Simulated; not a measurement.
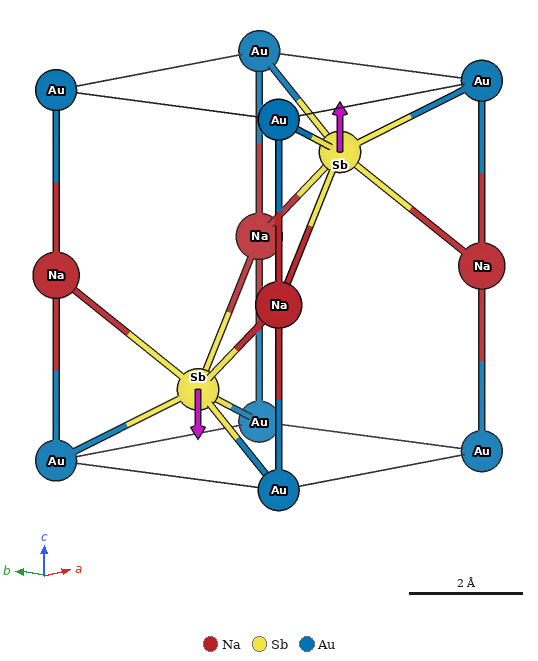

A relaxation of a crystal of NaSb2Au (a generated structure, set up in P-3m1). The starting structure is drawn; purple arrows show the displacements (the part carried along by the change of the cell is left out), magnified 30 times.

The picture is a ball-and-stick view of the cell of the calculation, seen from a free direction.

Computed with an electronic-structure code, DFT PBE, scalar-relativistic, plane waves, PAW. Set-up: plane-wave cutoff 420 eV; k-point mesh 12 × 12 × 8; occupations gaussian; smearing width 0.1 eV; no spin polarisation; cell relaxed at fixed volume; force threshold 0.01 eV/Å; at most 30 steps.

> What did the optimiser do to the structure, and how much energy did it gain?

The largest moves relative to the cell, 0.032 Å, are those of Sb atoms. Na and Au stay in place. The drawn cell changes at constant volume: a = b 4.400 → 4.375 Å (−0.6 %), c 6.886 → 6.967 Å (+1.2 %). Near-neighbour distances that change, for instance: Au–Na 3.443 → 3.484 Å, Na–Sb 3.346 → 3.373 Å, Au–Sb 2.838 → 2.817 Å. The space group stays P-3m1 (No. 164). Over 4 accepted moves (5 points after the start) the energy falls by 8.1 meV per cell of the calculation. Largest force component: 0.2 eV/Å at the start, 0.0021 eV/Å at the end. The pressure goes from −1.47 to −0.74 GPa. At 1 point the geometry stayed and the basis and grid were re-selected for the new cell (energy shift of less than 0.05 meV per cell of the calculation at most each time).

Cost: the PBE fixed-volume relaxation behind this (4 atoms in its input) took 79 s (wall time) on one thread of Intel Xeon 6975P-C (Granite Rapids), with a peak memory of 0.68 GiB. The command was `dft run input.yaml --threads 1 --pin off --max-ram 3072MiB --backend cpu --events-out ev --progress --plain --runs-dir out`. The host was shared, and the program was a development build.
